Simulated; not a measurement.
# Osmium, fcc: HSE06 at the PBE geometry

Aim: see what exact exchange does to the levels, and what it costs. Spin polarisation is left out. The geometry was relaxed under PBE beforehand and is kept. Exact exchange is dear, so the k-mesh is coarse, and PBE is run on the same mesh for comparison.

Method: DFT, plane waves (420 eV) with PBE-made PAW files, scalar-relativistic; functionals as named at each step.

### 1 The system as given

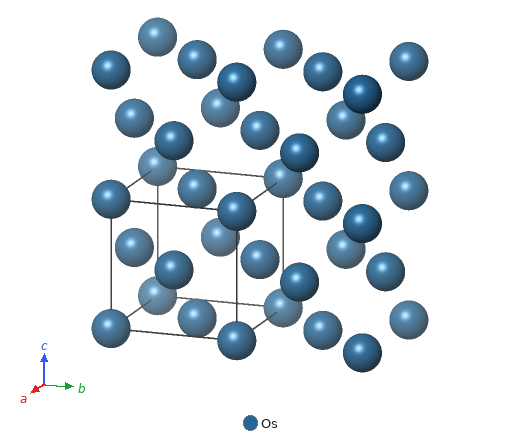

The structure, seen slightly off an axis (osmium blue). 1×2×2 conventional cells are drawn; the run uses a primitive one. Any atoms on the faces are drawn again on the opposite ones.

Coordinates:

```cif
data_structure
_symmetry_space_group_name_H-M 'P 1'
_symmetry_Int_Tables_number 1
_cell_length_a 2.7276
_cell_length_b 2.7276
_cell_length_c 2.7276
_cell_angle_alpha 60.000
_cell_angle_beta 60.000
_cell_angle_gamma 60.000
_cell_volume 14.35
loop_
_atom_site_label
_atom_site_type_symbol
_atom_site_fract_x
_atom_site_fract_y
_atom_site_fract_z
_atom_site_occupancy
Os1 Os 0.00000 0.00000 0.00000 1
```

### 2 PBE, coarse mesh

The run with PBE.

Input file input.yaml:

```yaml
crystal:
  lattice:
    - [0.0, 1.9287076913, 1.9287076913]
    - [1.9287076913, 0.0, 1.9287076913]
    - [1.9287076913, 1.9287076913, 0.0]
  atoms:
    - { symbol: Os, position: [0.0, 0.0, 0.0] }
hamiltonian:
  xc: pbe
  pseudopotentials:
    kind: paw
    paw:
      Os: "pseudopotentials/Os.paw"
basis:
  ecutwfc: 420
  fft_grid_basis: typed
kpoints:
  mp_grid: { grid: [7, 7, 7], shift: [0, 0, 0] }
magnetization:
  spin_polarized: false
scf:
  occupations: { method: fermi_dirac, width: 0.1 }
```

Run with:

```bash
> dft run input.yaml --threads 4 --pin off --max-ram 8192MiB --backend cpu --events-out ev --progress --plain --runs-dir out
```

What it wrote (excerpt; [...] marks lines left out):

```text
Warning: RAYON_NUM_THREADS=4 ignored (pool sized by the plan → 4); use --threads N
[...]
Pseudopotentials: kind: paw
Pseudopotential: Os, paw, valence charge 16, recommended cutoff 420 eV (normal), <dir>
Functional definition: PBE
[...]
Crystal: 1 atoms, lattice volume = 14.349 Å³
Basis set: ecut = 420 eV, 283 PW (Γ)
Bands: 12, of which v1, the nominal top of the filled ones, is band 8 counted from 1 (7 counted from 0)
Symmetry: 48 space group operations
Space group: Fm-3m (ITA 225), of the structure as read, at distance tolerance 2.4e-5 Å
k-points: 20 of 343
[...]
SCF iter   1: F=—  HF=-11384.374639 eV  |F-HF|=—  |Δ(HF+E_count)|=         —  Δρ=4.98e-3  dr2=5.69e-4  ethr=1.77e-3  ⟨swp⟩=5.0  Hψ=1195  notcnv=0
[...]
SCF iter   6: F=-11384.375187 eV  HF=-11384.375187 eV  |F-HF|=7.28e-12  |Δ(HF+E_count)|=   2.92e-9  Δρ=1.02e-6  dr2=5.37e-11  ethr=1.85e-10  ⟨swp⟩=1.0  Hψ=647  notcnv=0
[...]
SCF converged after 6 iterations
Free energy (F): -11384.375187 eV
[...]
E sigma→0 (E₀):  -11384.351625 eV
Entropy (-TS):   -0.047124 eV (-47.124 meV/atom)
Fermi energy:    25.033138 eV
[...]
```

It took 0.21 s on 4 threads of Arm Neoverse V1, shared host; peak memory 0.24 GiB.

### 3 HSE06 on the coarse mesh

The run with HSE06.

input.yaml: that of step 2 with these lines changed.

```diff
@@ -8,3 +8,3 @@
 hamiltonian:
-  xc: pbe
+  xc: hse06
   pseudopotentials:
@@ -22 +22,6 @@
   occupations: { method: fermi_dirac, width: 0.1 }
+output:
+  write_density: true
+  write_potential: true
+  elf: true
+  volumetric_format: npy
```

Run with:

```bash
> dft run input.yaml --threads 4 --pin off --max-ram 8192MiB --backend cpu --events-out ev --progress --plain --runs-dir out
```

What it wrote (excerpt; [...] marks lines left out):

```text
Warning: RAYON_NUM_THREADS=4 ignored (pool sized by the plan → 4); use --threads N
[...]
Pseudopotentials: kind: paw
Pseudopotential: Os, paw, valence charge 16, recommended cutoff 420 eV (normal), <dir>
Functional definition: HSE06
[...]
Crystal: 1 atoms, lattice volume = 14.349 Å³
Basis set: ecut = 420 eV, 283 PW (Γ)
Bands: 12, of which v1, the nominal top of the filled ones, is band 8 counted from 1 (7 counted from 0)
Symmetry: 48 space group operations
Space group: Fm-3m (ITA 225), of the structure as read, at distance tolerance 2.4e-5 Å
k-points: 20 of 343
[...]
SCF iter   1: F=—  HF=-11384.375171 eV  |F-HF|=—  |Δ(HF+E_count)|=         —  Δρ=7.25e-3  dr2=3.75e-3  ethr=1.77e-3  ⟨swp⟩=6.2  Hψ=953  notcnv=0
[...]
Frozen-core exchange: fock
[...]
SCF 2 stopped early in 6 iterations: F = -11385.623021 eV  dr2 = 3.74e-7
hybrid outer 1: dexx = +3.971e-3 eV, tail = 8.11e-6 eV
[...]
Frozen-core exchange: fock
[...]
hybrid outer 2: dexx = +1.222e-7 eV, tail = 5.30e-8 eV, Δε = 1.98e-3 eV (about 1.89e-4 eV left of the loop's levels)
hybrid SCF converged: 2 outer / 8 inner (+5 warm-up), last move |dexx| = 1.22e-7 eV, tail = 5.30e-8 eV
Stability not checked: this state was not tested for a lower state beside it, because the functional holds exact exchange (a hybrid, or Hartree-Fock), whose exchange loop this test does not read (fock_operator; see scf.lower_state_search)
Free energy (F): -11385.623069 eV
Frozen-core exchange: fock
[...]
E sigma→0 (E₀):  -11385.604173 eV
Entropy (-TS):   -0.037792 eV (-37.792 meV/atom)
Fermi energy:    24.744312 eV
[...]
--- Band table (eV; the first three rows and the last of 20) ---
  k-point 0: bands = ["-65.8935", "-23.3238", "-23.3238", "-23.3238", "13.0251", "21.4415", "21.4415", "21.4415", "24.7703", "24.7703", "39.0605"]
[...]
  guard bands above this table: 1 of the run's 12 bands, where the rule asks 2: the bands that hold charge and the lowest empty level above them stay in the table. The solve was not asked for them (output.publish_guard_bands: true or output.eigenvalues: true publishes all)
```

It took 3.1 s on 4 threads of Arm Neoverse V1, shared host; peak memory 0.62 GiB.

Axes a, b and c in the maps are those of this run's conventional cell (a, b, c = 3.857, 3.857, 3.857 Å).

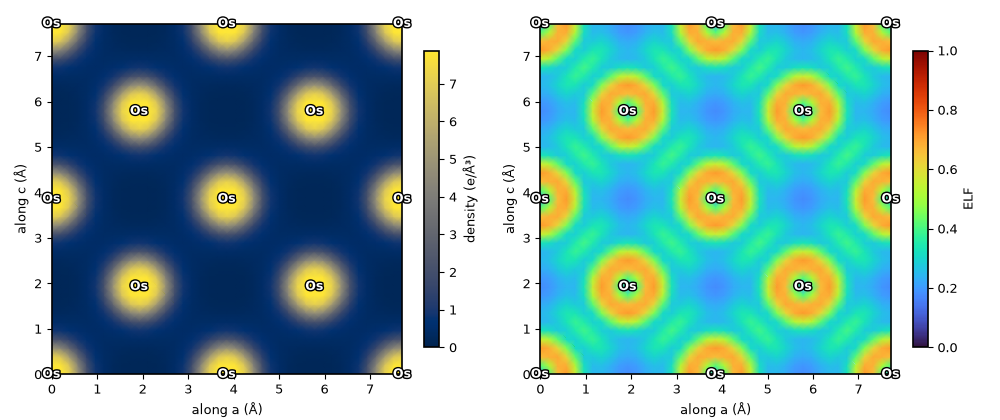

Density (left) and ELF (right) in a lattice plane of the grid's cell (edges 3.86 and 3.86 Å, at 0.000 of the third edge), which holds Os. Only atoms in the plane are labelled. Both are smooth fields of the valence electrons: close to the nuclei they are not physical.

### 4 The functionals compared

```csv
functional,gap on the mesh,Fermi energy (eV),SCF cycles,exchange loops,CPU time
PBE,none (levels filled in part),25.033,6,-,0.42 s
HSE06,none (levels filled in part),24.744,13,2,8.1 s
```

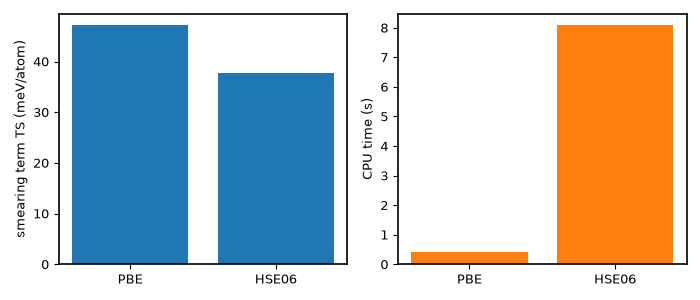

Smearing term and CPU time by functional.

### 5 What came out

| quantity | value |
| --- | --- |
| PBE: gap | none (levels filled in part) |
| HSE06: gap | none (levels filled in part) |
| HSE06: SCF cycles, exchange loops | 13, 2 |
| HSE06: CPU time over that of PBE | 19 |
| HSE06: relative to hcp | +190 meV/atom |

What this shows: Neither PBE nor HSE06 shows a clean gap on this mesh. HSE06 cost 19 times the CPU time of PBE. The exchange operator of HSE06 was renewed in 2 outer loops. The dense-mesh value adds -56.9 meV/atom, the change that PBE shows between the coarse mesh and its own dense run (not shown). Under HSE06 it lies 190 meV/atom above hcp (computed apart in the same way); on such meshes a few tens of meV are uncertain for metals. Absolute energies differ from functional to functional, by eV per atom at times, and say nothing by themselves.
